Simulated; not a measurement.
Al6Co5Ni

Input

```
crystal:
  lattice:
    - [4.0334927, 0.0, 0.0]
    - [0.0, 4.0334927, 0.0]
    - [0.0, 0.0, 8.6330654]
  atoms:
    - { symbol: Al, position: [0.0, 0.5, 0.831681] }
    - { symbol: Al, position: [0.0, 0.5, 0.168319] }
    - { symbol: Al, position: [0.0, 0.5, 0.5] }
    - { symbol: Al, position: [0.5, 0.0, 0.831681] }
    - { symbol: Al, position: [0.5, 0.0, 0.168319] }
    - { symbol: Al, position: [0.5, 0.0, 0.5] }
    - { symbol: Co, position: [0.0, 0.0, 0.666079] }
    - { symbol: Co, position: [0.0, 0.0, 0.333921] }
    - { symbol: Ni, position: [0.0, 0.0, 0.0], spin: 0.12 }
    - { symbol: Co, position: [0.5, 0.5, 0.667112], spin: 0.2 }
    - { symbol: Co, position: [0.5, 0.5, 0.0], spin: 0.42 }
    - { symbol: Co, position: [0.5, 0.5, 0.332888], spin: 0.2 }
basis:
  ecutwfc: 420
kpoints:
  mp_grid: { grid: [10, 10, 6] }
  band_path:
    path:
      - [[0.0, 0.0, 0.0], [0.0, 0.5, 0.0], [0.5, 0.5, 0.0], [0.0, 0.0, 0.0], [0.0, 0.0, 0.5], [0.0, 0.5, 0.5], [0.5, 0.5, 0.5], [0.0, 0.0, 0.5]]
      - [[0.0, 0.5, 0.0], [0.0, 0.5, 0.5]]
      - [[0.5, 0.5, 0.0], [0.5, 0.5, 0.5]]
    npoints: 10
hamiltonian:
  xc: pbe
scf:
  occupations: { method: gaussian, width: 0.1 }
  n_extra_bands: 30
output:
  forces: true
  stress: true
  eigenvalues: true
  populations: true
  dos: { projected: true, de: 0.02, nscf_kmesh: { grid: [12, 12, 8] } }
  bader: false
  write_density: true
  write_potential: true
  elf: true
  volumetric_format: npy
magnetization:
  spin_polarized: true
checkpoint:
  read: start.run
  write: ck
  compress: false
  write_wavefunctions: false
  write_every: 100000
```

Command:

```sh
dft run input.yaml --threads 4 --pin off --max-ram 8192MiB --backend cpu --events-out ev --progress --plain --runs-dir out
```

Below, planes, directions and counts refer to the conventional cell (a = 4.03 Å, b = 4.03 Å, c = 8.63 Å, α = 90.00°, β = 90.00°, γ = 90.00°).

Space group P4/mmm; a structure generated by program, which may or may not match a known phase; spin-polarised.

Method: DFT PBE, scalar-relativistic, plane waves, PAW.

> Predict the valence pseudo-density, electron localisation function and spin density between the atoms.

Al–Co (2.47 Å): the density is about 0.32 e/Å³ at the midpoint; the ELF is about 0.40 at the midpoint.
Al–Ni (2.49 Å): the density is about 0.3 e/Å³ at the midpoint; the ELF is about 0.40 at the midpoint.
The largest spin moments sit on Co: +0.4 μB in one cell of 12 atoms, with smaller moments on other sites: Co (up to +0.18 μB) and Ni (up to +0.11 μB): parallel main moments (a ferromagnetic arrangement) in this solution. The cell of the calculation (12 atoms) carries 0.8 μB of net spin moment.

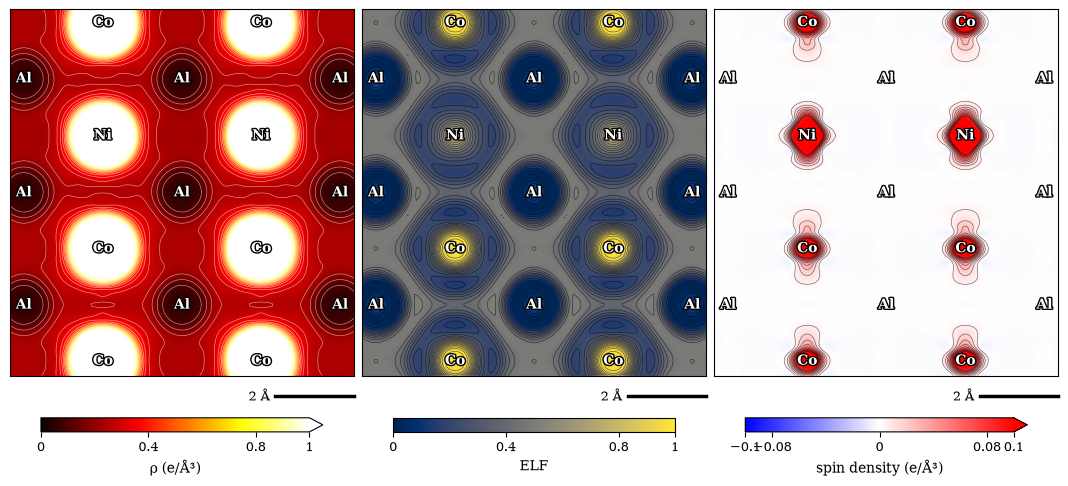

Computed valence pseudo-density, electron localisation function and spin density on the (010) plane of the conventional cell, in this order. 

In a PAW calculation such maps are meaningful between the atoms, not at the nuclei.

Timing: the run behind this (12 atoms in its input, 3 SCF iterations) needed 54 s of wall time on 4 threads of Intel Xeon 6975P-C (Granite Rapids), with a peak memory of 1.8 GiB. The host was shared, and the program was a development build.
